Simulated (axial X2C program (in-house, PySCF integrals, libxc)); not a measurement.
## Run report: CsH, relativistic diatomic calculation

CsH, single determinant with M_S = 1 and |Λ| = 0 (not the lowest found). Level asked for: PBE0, spin-free X2C-1e, Cs dyall-v3z, H dyall-v3z (cores contracted) (axial X2C program (in-house, PySCF integrals, libxc)).

**The input**
```
{"zs": [55, 1], "q": 0, "bas": ["dyall-v3z", "dyall-v3z"], "levels": ["PBE0", "HF", "PBEsol", "BLYP"], "cc": false, "r0": 2.64, "npts": 10, "nst": 2, "ntry": 6, "opt": {"maxit": 5}}
```

The line is the task of a batch: nuclear charges, charge, bases, the levels to run, a first guess of the distance and further settings. This report covers PBE0 without spin-orbit coupling. The log is that of the reference distance 2.479 Å, started from orbitals converged before.

Hardware: 1 thread of Arm Neoverse N1, 98 GiB of memory available, shared host.

Launched within a batch (the task file carries these settings):
```bash
python <driver script> task.json out
```

**Output**
```
spin-free X2C-1e  PBE0
basis functions 136  fitting functions 691  grid points 5071
iter        total energy     max residual
   1      -7786.311488683     2.35e-05
   2      -7786.311488695     1.07e-05
   3      -7786.311488697     3.87e-06
converged
one-electron -10667.81952009  Coulomb 3064.19419717  exact exchange -47.92837442  xc functional -146.49831036  nuclear repulsion 11.74051900
```

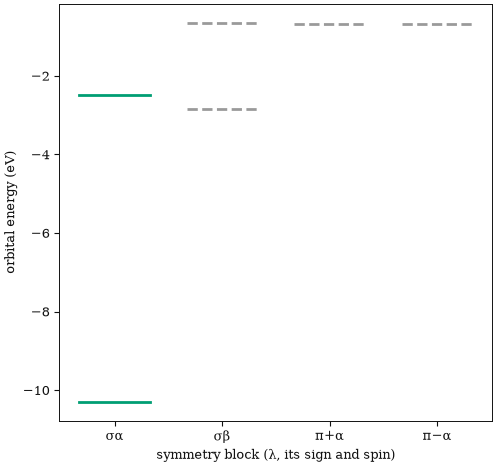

Figure 1. Orbital energies near the frontier at 2.48 Å, filled (solid) and empty (dashed); a label such as π−α means λ = −1 and α spin. The highest filled orbital (σα; 87 % Cs s, 7 % Cs d) lies at −2.48 eV, the lowest empty one (σβ; 58 % H s, 20 % Cs s) at −2.85 eV.

**What the run reported**

- outcome: 8 of 9 points not converged
- largest ⟨S²⟩ along the curve: 2.00
- wall time: 6.5 s
- peak memory: 0.29 GiB

**What went wrong**

This input holds a deliberate fault: few iterations (maxit = 5.0). 8 of the 9 points of the curve did not converge at the level reported and have no energy. The SCF at the reference distance, whose log is shown, did converge. The curve is incomplete.
